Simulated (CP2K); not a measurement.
# GeH3O (SMILES [O][GeH3]) at UPBE/DZVP-MOLOPT-SR-GTH (core potential)

Aim: the vertical doublet–quartet gap of GeH3O at UPBE/DZVP-MOLOPT-SR-GTH (core potential), from 2 runs. 

The results are computed with CP2K 2026.2.

4 further runs of the same task are left out: 2 that didn't finish, 2 set aside as unsound or not needed. Runs told in other sessions of the task aren't counted.

**1. Starting point**

The species is GeH3O (5 atoms), meant as a doublet with charge 0. SMILES: `[O][GeH3]`. The shape is that of a PBE0-D4/def2-TZVP optimisation.

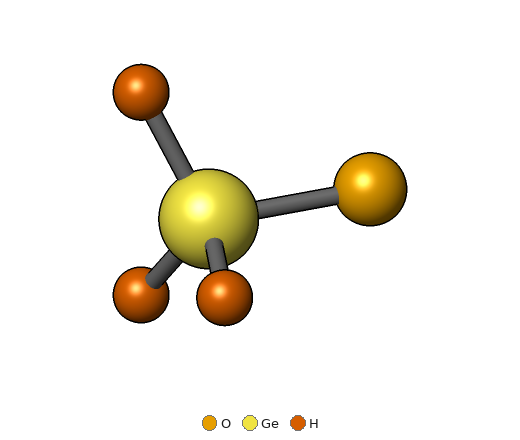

Viewed from a chosen angle; oxygen amber, germanium yellow, hydrogen orange.

**2. The energy at UPBE/DZVP-MOLOPT-SR-GTH (core potential)**

Input file mol.inp:

```
&GLOBAL
   PROJECT_NAME mol
   RUN_TYPE ENERGY
   PRINT_LEVEL MEDIUM
&END GLOBAL

&FORCE_EVAL
   METHOD QS
   &DFT
      BASIS_SET_FILE_NAME BASIS_MOLOPT
      POTENTIAL_FILE_NAME GTH_POTENTIALS
      MULTIPLICITY 2
      UKS T
      &QS
         METHOD GPW
         EPS_DEFAULT 1.0E-10
      &END QS
      &MGRID
         CUTOFF 400
         REL_CUTOFF 50
         NGRIDS 4
      &END MGRID
      &POISSON
         PERIODIC NONE
         POISSON_SOLVER MULTIPOLE
      &END POISSON
      &SCF
         SCF_GUESS ATOMIC
         EPS_SCF 1.0E-05
         MAX_SCF 40
         &OT
            MINIMIZER DIIS
            PRECONDITIONER FULL_ALL
         &END OT
         &OUTER_SCF
            EPS_SCF 1.0E-05
            MAX_SCF 2
         &END OUTER_SCF
      &END SCF
      &XC
         &XC_FUNCTIONAL PBE
         &END XC_FUNCTIONAL
      &END XC
      &PRINT
         &MOMENTS
            PERIODIC F
            REFERENCE COM
            MAX_MOMENT 1
         &END MOMENTS
         &MO_CUBES
            NLUMO 2
            NHOMO -1
            WRITE_CUBE F
         &END MO_CUBES
         &HIRSHFELD OFF
         &END HIRSHFELD
      &END PRINT
   &END DFT
   &SUBSYS
      &CELL
         ABC 9.5 9.5 9.4
         PERIODIC NONE
      &END CELL
      &COORD
         O     -1.443900     0.418600     0.777300
         Ge     0.072300    -0.056300    -0.056900
         H     -0.162200    -0.091200    -1.574700
         H      0.548000    -1.418100     0.471500
         H      1.035700     1.073400     0.341400
      &END COORD
      &TOPOLOGY
         &CENTER_COORDINATES
         &END CENTER_COORDINATES
      &END TOPOLOGY
      &KIND O
         BASIS_SET DZVP-MOLOPT-SR-GTH-q6
         POTENTIAL GTH-PBE-q6
      &END KIND
      &KIND Ge
         BASIS_SET DZVP-MOLOPT-SR-GTH-q4
         POTENTIAL GTH-PBE-q4
      &END KIND
      &KIND H
         BASIS_SET DZVP-MOLOPT-SR-GTH-q1
         POTENTIAL GTH-PBE-q1
      &END KIND
   &END SUBSYS
&END FORCE_EVAL
```

Started as:

```sh
$ OMP_NUM_THREADS=1 cp2k.psmp -i mol.inp > mol.out 2>&1
```

The log of the run:

```text
CP2K| version string:                                       CP2K version 2026.2
[...]
 GLOBAL| Method name                                                        CP2K
[...]
 GLOBAL| Run type                                                         ENERGY
[...]
 DFT| Spin unrestricted (spin-polarized) Kohn-Sham calculation               UKS
 DFT| Multiplicity                                                             2
[...]
 DFT| Charge                                                                   0
[...]
 FUNCTIONAL| PBE:
 QS| Method:                                                                 GPW
[...]
 QS| Density cutoff [a.u.]:                                                200.0
[...]
 QS| Relative density cutoff [a.u.]:                                        25.0
[...]
                             - Atoms:                                          5
[...]
                             - Spherical basis functions:                     41
[...]
 Number of electrons:                                                          7
[...]
     1 OT DIIS     0.15E+00    2.8     0.11245598       -20.7623943299 -2.08E+01
[...]
    34 OT DIIS     0.15E+00    4.2     0.00000720       -21.5977455083 -6.13E-07
  *** SCF run converged in    34 steps ***
[...]
  Overlap energy of the core charge distribution:               0.00000197512493
  Self energy of the core charge distribution:                -54.11599315631454
  Core Hamiltonian energy:                                     15.13874187466502
  Hartree energy:                                              23.02419847202462
  Exchange-correlation energy:                                 -5.64469467378548
  Total energy:                                               -21.59774550828545
[...]
                     Mulliken Population Analysis
 #  Atom  Element  Kind  Atomic population (alpha,beta) Net charge  Spin moment
       1     O        1         3.688646     2.735934    -0.424580     0.952712
       2     Ge       2         1.885771     1.924134     0.190095    -0.038363
       3     H        3         0.466947     0.459107     0.073946     0.007841
       4     H        3         0.469156     0.456330     0.074514     0.012826
       5     H        3         0.489479     0.424496     0.086025     0.064983
 # Total charge and spin        7.000000     6.000000     0.000000     1.000000
[...]
  Dipole moment [Debye]
    X=  0.2097694E+01 Y= -0.5999247E+00 Z= -0.1102811E+01  Total=      2.4446726
[...]
 HOMO - LUMO gap [eV] :    1.004348
 ENERGY| Total FORCE_EVAL ( QS ) energy [hartree]            -21.597745508285449
[...]
```

It took 6.5 min on 1 thread of Intel Xeon Platinum 8259CL at 2.50GHz (Skylake/Cascade Lake), shared host; peak memory 0.97 GiB.

**3. The quartet at the same level**

Input file molecule.xyz:

```xyz
5

O     -1.443900     0.418600     0.777300
Ge     0.072300    -0.056300    -0.056900
H     -0.162200    -0.091200    -1.574700
H      0.548000    -1.418100     0.471500
H      1.035700     1.073400     0.341400
```

Input file calc.inp:

```
&GLOBAL
  PROJECT_NAME calc
  RUN_TYPE ENERGY
  PRINT_LEVEL MEDIUM
&END

&FORCE_EVAL
  METHOD QS
  &DFT
    BASIS_SET_FILE_NAME BASIS_MOLOPT
    POTENTIAL_FILE_NAME GTH_POTENTIALS
    MULTIPLICITY 4
    UKS T
    &QS
      METHOD GPW
      EPS_DEFAULT 1.0E-10
    &END
    &MGRID
      CUTOFF 400
      REL_CUTOFF 50
      NGRIDS 4
    &END
    &POISSON
      PERIODIC NONE
      POISSON_SOLVER MULTIPOLE
    &END
    &SCF
      SCF_GUESS ATOMIC
      EPS_SCF 1.0E-05
      MAX_SCF 40
      &OT
        MINIMIZER DIIS
        PRECONDITIONER FULL_ALL
      &END
      &OUTER_SCF
        EPS_SCF 1.0E-05
        MAX_SCF 2
      &END
    &END
    &XC
      &XC_FUNCTIONAL PBE
      &END
    &END
    &PRINT
      &MOMENTS
        PERIODIC F
        REFERENCE COM
        MAX_MOMENT 1
      &END
      &MO_CUBES
        NLUMO 2
        NHOMO -1
        WRITE_CUBE F
      &END
      &HIRSHFELD OFF
      &END
    &END
  &END
  &SUBSYS
    &CELL
      ABC 9.5 9.5 9.4
      PERIODIC NONE
    &END
    &TOPOLOGY
      COORD_FILE_NAME molecule.xyz
      COORD_FILE_FORMAT XYZ
      &CENTER_COORDINATES
      &END
    &END
    &KIND O
      BASIS_SET DZVP-MOLOPT-SR-GTH-q6
      POTENTIAL GTH-PBE-q6
    &END
    &KIND Ge
      BASIS_SET DZVP-MOLOPT-SR-GTH-q4
      POTENTIAL GTH-PBE-q4
    &END
    &KIND H
      BASIS_SET DZVP-MOLOPT-SR-GTH-q1
      POTENTIAL GTH-PBE-q1
    &END
  &END
&END
```

Started as:

```sh
$ OMP_NUM_THREADS=1 cp2k.psmp -i calc.inp -o calc.out
```

The log of the run:

```text
CP2K| version string:                                       CP2K version 2026.2
[...]
 GLOBAL| Method name                                                        CP2K
[...]
 GLOBAL| Run type                                                         ENERGY
[...]
 DFT| Spin unrestricted (spin-polarized) Kohn-Sham calculation               UKS
 DFT| Multiplicity                                                             4
[...]
 DFT| Charge                                                                   0
[...]
 FUNCTIONAL| PBE:
 QS| Method:                                                                 GPW
[...]
 QS| Density cutoff [a.u.]:                                                200.0
[...]
 QS| Relative density cutoff [a.u.]:                                        25.0
[...]
                             - Atoms:                                          5
[...]
                             - Spherical basis functions:                     41
[...]
 Number of electrons:                                                          8
[...]
     1 OT DIIS     0.15E+00    3.0     0.12430637       -20.4093724169 -2.04E+01
[...]
    24 OT DIIS     0.15E+00    3.5     0.00000909       -21.3790820745 -3.37E-08
  *** SCF run converged in    24 steps ***
[...]
  Overlap energy of the core charge distribution:               0.00000197512493
  Self energy of the core charge distribution:                -54.11599315631454
  Core Hamiltonian energy:                                     15.18300951113672
  Hartree energy:                                              23.12361334860753
  Exchange-correlation energy:                                 -5.56971375310081
  Total energy:                                               -21.37908207454616
[...]
                     Mulliken Population Analysis
 #  Atom  Element  Kind  Atomic population (alpha,beta) Net charge  Spin moment
       1     O        1         3.730268     2.236065     0.033667     1.494203
       2     Ge       2         2.674672     1.657479    -0.332151     1.017193
       3     H        3         0.532776     0.369094     0.098130     0.163682
       4     H        3         0.532974     0.369232     0.097794     0.163743
       5     H        3         0.529310     0.368131     0.102559     0.161180
 # Total charge and spin        8.000000     5.000000    -0.000000     3.000000
[...]
  Dipole moment [Debye]
    X=  0.6016374E-01 Y=  0.1012594E+00 Z=  0.3813489E-01  Total=      0.1238039
[...]
 WARNING : did not converge in ot_eigensolver
 number of iterations          299  exceeded maximum
 current gradient / target gradient   1.3579074332246396E-005  /    1.0000000000000001E-005
[...]
 HOMO - LUMO gap [eV] :    2.021903
 ENERGY| Total FORCE_EVAL ( QS ) energy [hartree]            -21.379082074546162
[...]
```

Wall time 91 s (1 thread of Intel Xeon Platinum 8259CL at 2.50GHz (Skylake/Cascade Lake), shared host); peak memory 0.97 GiB.

**4. Results**

Level: UPBE/DZVP-MOLOPT-SR-GTH (core potential).

| quantity | value |
| --- | --- |
| doublet: total energy | -21.59775 Eh |
| doublet: dipole moment | 2.44 D |
| doublet: HOMO energy (highest over α and β) | -6.27 eV |
| doublet: LUMO energy (lowest over α and β) | -5.26 eV |
| doublet: ⟨S²⟩ | 0.753 |
| quartet: total energy | -21.37908 Eh |
| quartet: dipole moment | 0.12 D |
| quartet: HOMO energy (highest over α and β) | -1.08 eV |
| quartet: ⟨S²⟩ | 3.756 |
| vertical energy of the quartet above the doublet | 5.950 eV |

**Reading.** At this shape the quartet lies 5.95 eV (137 kcal/mol) above the doublet.
